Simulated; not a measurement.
# CH$_{3}$AlO$_{2}$···CH$_{4}$: what the fields show

```xyz
12

Al   -1.3209    0.5996    0.3212
C     1.7161   -0.6038    0.3222
O    -0.6693    1.1551   -1.1567
C    -1.1405   -0.2265   -1.4160
H     1.0070   -0.1756   -0.3778
O    -1.6385    1.0051    1.8893
H     2.7139   -0.2313    0.0822
H     1.7011   -1.6951    0.2550
H     1.4756   -0.3075    1.3506
H    -1.9435   -0.2587   -2.1553
H    -0.3409   -0.9196   -1.6843
H    -1.5601    1.6582    2.5697
```

Not at a stationary point (largest force 1.2 eV/Å).

All numbers below come from RKS BHLYP-D4/def2-SVP.

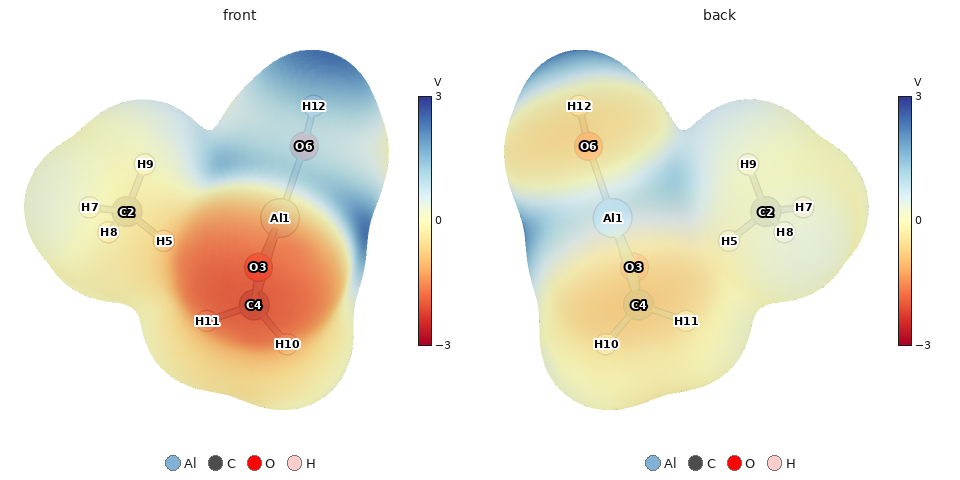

Figure 1. The molecular electrostatic potential painted on the density surface at 0.001 e/bohr³, seen from the front and from behind; the colour scale runs from red (negative) to blue (positive).

Where is the surface potential most negative and most positive?

The most negative region (about −2.1 V) lies over O3, the most positive (about +2.4 V) over Al1 and H12. O3 is a likely acceptor of a hydrogen bond.

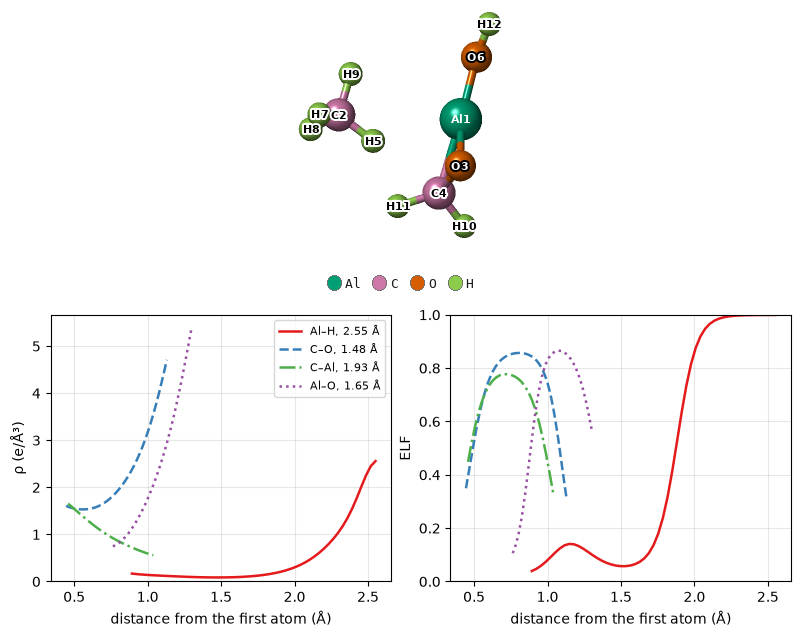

Figure 2. Electron density and ELF along straight lines between neighbouring atoms. The curves leave out the atomic cores. The structure is drawn too.

Compare the contacts.

Al1···H5 (2.55 Å): the density falls to about 0.09 e/Å³ on the way; the ELF climbs to about 1 towards the hydrogen.
C–O (1.48 Å): ρ at the midpoint is about 1.8 e/Å³, with its minimum of 1.5 e/Å³ about 0.6 Å from C; the ELF peaks at about 0.85 between the atoms: a shared but strongly polarised pair.
C–Al (1.93 Å): ρ is about 0.63 e/Å³ halfway; the ELF peaks at about 0.80 in the valence shell of C, 0.7 Å from its nucleus, and is about 0.55 at the midpoint.
Al–O (1.65 Å): ρ at the midpoint is about 0.87 e/Å³; the ELF peaks at about 0.85 in the valence shell of O, 0.6 Å from its nucleus, and is about 0.25 at the midpoint.

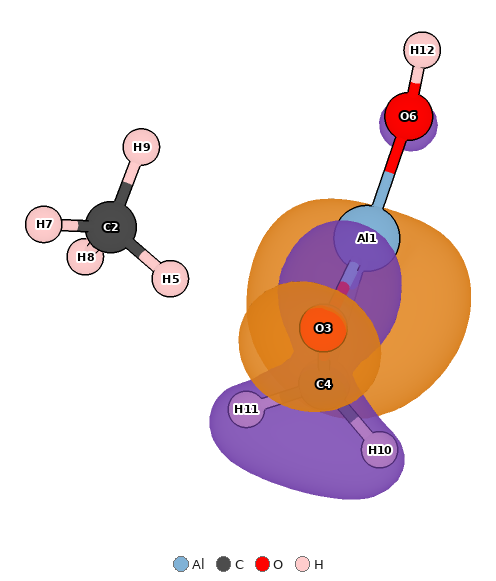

Figure 3. The HOMO at ±0.1 Å⁻³ᐟ² (orange and purple are the two phases), seen across its widest extent.

Describe this orbital and give its energy.

It lies mainly on C4 (about 35 %), O3 (about 30 %) and Al1 (about 25 %). Its energy is −7.27 eV.

Time and hardware: the BHLYP-D4/def2-SVP relaxation behind this (12 atoms in its input) took 67 s on 2 threads of Arm Neoverse V1, with a peak memory of 0.24 GiB. The command was `dft run input.yaml --threads 2 --pin off --max-ram 3072MiB --backend cpu --events-out ev --progress --plain --runs-dir out`. The host was shared, so the time is rough. The program was a development build.
